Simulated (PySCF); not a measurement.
**C₃H₉BFNO: density, localisation and related maps**

```json
{"atom": "C", "x (Å)": "2.5706", "y (Å)": "0.0917", "z (Å)": "0.0009"}
{"atom": "O", "x (Å)": "1.5000", "y (Å)": "0.5443", "z (Å)": "0.7914"}
{"atom": "B", "x (Å)": "0.3175", "y (Å)": "-0.1146", "z (Å)": "0.9901"}
{"atom": "F", "x (Å)": "0.1727", "y (Å)": "-0.8215", "z (Å)": "2.1332"}
{"atom": "N", "x (Å)": "-0.7860", "y (Å)": "-0.0315", "z (Å)": "0.1408"}
{"atom": "C", "x (Å)": "-2.0542", "y (Å)": "-0.6787", "z (Å)": "0.4036"}
{"atom": "C", "x (Å)": "-0.7877", "y (Å)": "0.7463", "z (Å)": "-1.0792"}
{"atom": "H", "x (Å)": "3.0386", "y (Å)": "-0.7923", "z (Å)": "0.4472"}
{"atom": "H", "x (Å)": "3.3019", "y (Å)": "0.8999", "z (Å)": "-0.0441"}
{"atom": "H", "x (Å)": "2.2443", "y (Å)": "-0.1591", "z (Å)": "-1.0149"}
{"atom": "H", "x (Å)": "-1.9876", "y (Å)": "-1.2447", "z (Å)": "1.3279"}
{"atom": "H", "x (Å)": "-2.8485", "y (Å)": "0.0672", "z (Å)": "0.4969"}
{"atom": "H", "x (Å)": "-2.3076", "y (Å)": "-1.3570", "z (Å)": "-0.4163"}
{"atom": "H", "x (Å)": "0.1486", "y (Å)": "1.2912", "z (Å)": "-1.1611"}
{"atom": "H", "x (Å)": "-1.6131", "y (Å)": "1.4635", "z (Å)": "-1.0655"}
{"atom": "H", "x (Å)": "-0.9093", "y (Å)": "0.0953", "z (Å)": "-1.9509"}
```

Geometry: GFN2-xTB.

The calculation used PySCF, B3LYP/pcSseg-1, SCF density, gas phase, non-relativistic.

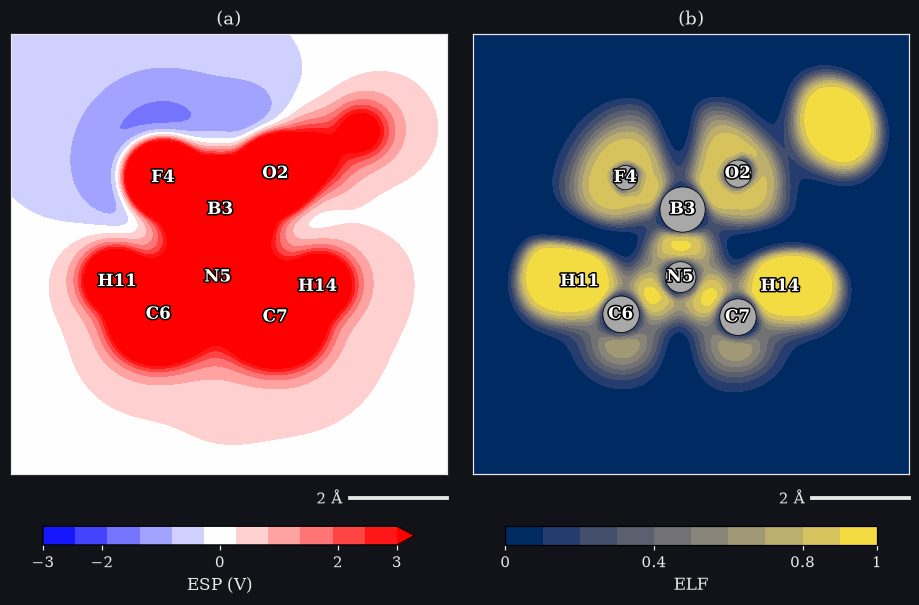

Figure 1. (a) electrostatic potential; (b) electron localisation function on the plane of atoms F4, B3 and N5. Grey discs cover the atomic cores in the ELF map.

Read the bonding off the picture.

The plane passes through O, B, F, N, C and H nuclei.
B–F (1.35 Å): the ELF peaks at about 0.85 between the atoms; a shared but strongly polarised pair.
B–O (1.37 Å): the ELF peaks at about 0.90 between the atoms; a short, strongly polar bond.
B–N (1.39 Å): the ELF peaks at about 0.90 between the atoms, as expected for a short, strongly polar bond.
C–N (1.45 Å): the ELF peaks at about 0.95 between the atoms; localised, covalent bonding.
C–H (1.09 Å): the ELF climbs to about 1 towards the hydrogen, as it does in any bond to H; a covalent bond by its length.
The ELF also peaks beside F4 and O2, away from the bonds: lone-pair regions.
In this plane, outside the dense part of the molecule, the potential is most negative (−1.6 V) near F4.

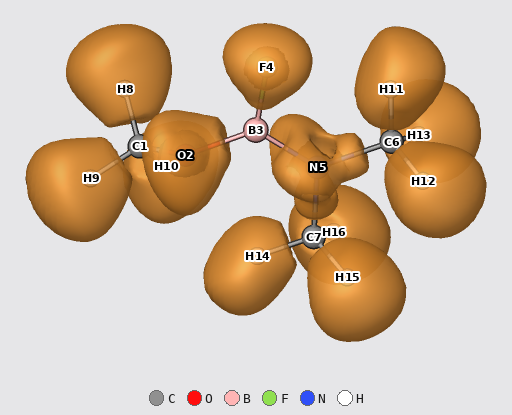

Figure 2. Isosurface of the ELF at 0.75 (orange), seen at a tilt. Core shells and regions of very low density are left out.

Describe the localisation domains.

The surface consists of nine regions around hydrogen nuclei, one region on F in which the atom's valence shell and bonds are merged, one region on N in which the atom's valence shell and bonds are merged and one region on O in which the atom's valence shell and bonds are merged.

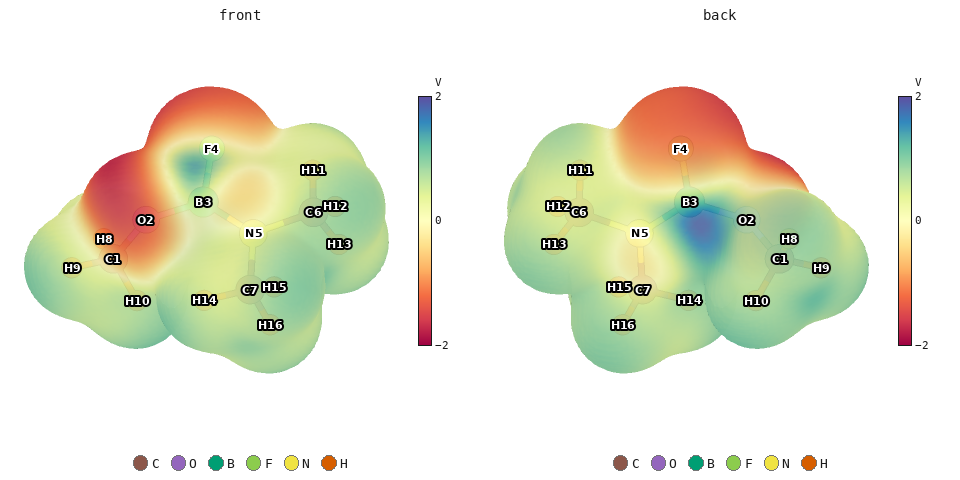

Figure 3. The molecular electrostatic potential painted on the density surface at 0.004 e/bohr³, seen from the front and from behind; red is negative and blue positive.

Describe the electrostatic potential map.

The most negative region (about −1.7 V, or −39 kcal/mol for a unit charge) lies over O2, the most positive (about +1.7 V, or +39 kcal/mol for a unit charge) over B3. O2 is a likely acceptor of a hydrogen bond.

What dipole moment does the calculation give?

Its dipole moment is 2.71 D.

The B3LYP/pcSseg-1 NMR shielding run behind this (16 atoms in its input) took 14 s on one thread of AMD EPYC 9R45, with a peak memory of 0.77 GiB. The host was shared, so the time is rough.
